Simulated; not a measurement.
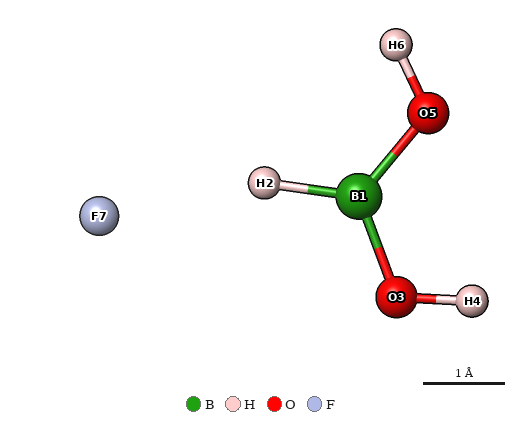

BH$_{3}$O$_{2}$F (multiplicity 2), before the relaxation. A ball-and-stick model, seen face on.

The run was meant to prepare an end point of a later path (reaction) calculation, from a guessed geometry; whether the relaxed structure still is that end point isn't judged here.

Method: UHF/def2-SVP.

Input file:
```yaml
crystal:
  periodic: [false, false, false]
  atoms:
    - { symbol: B, position_ang: [0.019321, -0.263768, 0.015657] }
    - { symbol: H, position_ang: [-0.210676, -0.049585, 1.168399] }
    - { symbol: O, position_ang: [1.300868, -0.300783, -0.387366] }
    - { symbol: H, position_ang: [1.400085, -0.473873, -1.312127] }
    - { symbol: O, position_ang: [-0.971527, -0.466764, -0.883125] }
    - { symbol: H, position_ang: [-1.844409, -0.426634, -0.528662] }
    - { symbol: F, position_ang: [0.096438, 0.182806, 3.260823] }
magnetization:
  spin_polarized: true
  initial_magnetization: 1
basis:
  gaussian: { orbitals: def2-SVP }
hamiltonian:
  xc: hf
relax:
  f_tol: 0.03
  max_steps: 50
```

Command:
```bash
dft run input.yaml --threads 1 --pin off --max-ram 2048MiB --backend cpu --events-out ev --progress --plain --runs-dir out
```

Question: Predict the outcome.

Answer: Over 7 geometry steps the energy falls by 5.92 kJ/mol. Largest force component: 0.22 eV/Å at the start, 0.027 eV/Å at the end. F7 moves most after the best rigid fit: 0.71 Å. Largest moves by element: F 0.71 Å, H 0.27 Å, O 0.19 Å, B 0.14 Å. Among the contacts that change: B1–H2 1.195 → 1.200 Å.

History of the run:

| step | E − E(0), kJ/mol | largest force component, eV/Å |
| --- | --- | --- |
| 0 | 0.00 | 0.2216 |
| 1 | -1.67 | 0.1628 |
| 2 | -2.83 | 0.7420 |
| 3 | -4.45 | 0.4520 |
| 4 | -5.50 | 0.2739 |
| 5 | -5.68 | 0.2171 |
| 6 | -5.87 | 0.0700 |
| 7 | -5.92 | 0.0268 |

Final geometry:

```xyz
7

B    -0.0693   -0.2458   -0.0879
H    -0.4089    0.0327    1.0286
O     1.2456   -0.2839   -0.3702
H     1.4308   -0.5140   -1.2692
O    -0.9665   -0.5214   -1.0637
H    -1.8697   -0.4805   -0.7955
F     0.4281    0.2144    3.8915
```

After the run, drawn alike:

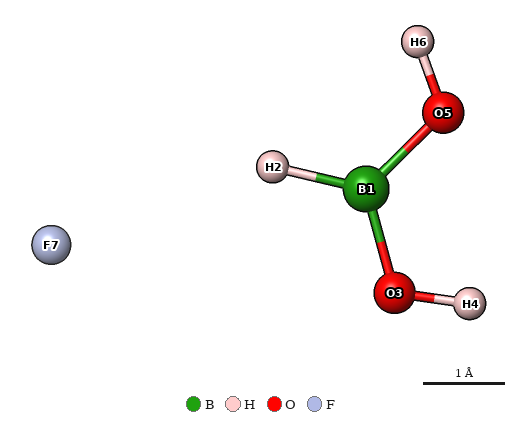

Limits of the set-up: Hartree-Fock leaves out electron correlation.

Cost: the run behind this (7 atoms in its input) took 19 s of wall time on one thread of Arm Neoverse V2, with a peak memory of 0.14 GiB. The host was shared with other jobs. The program was a development build.
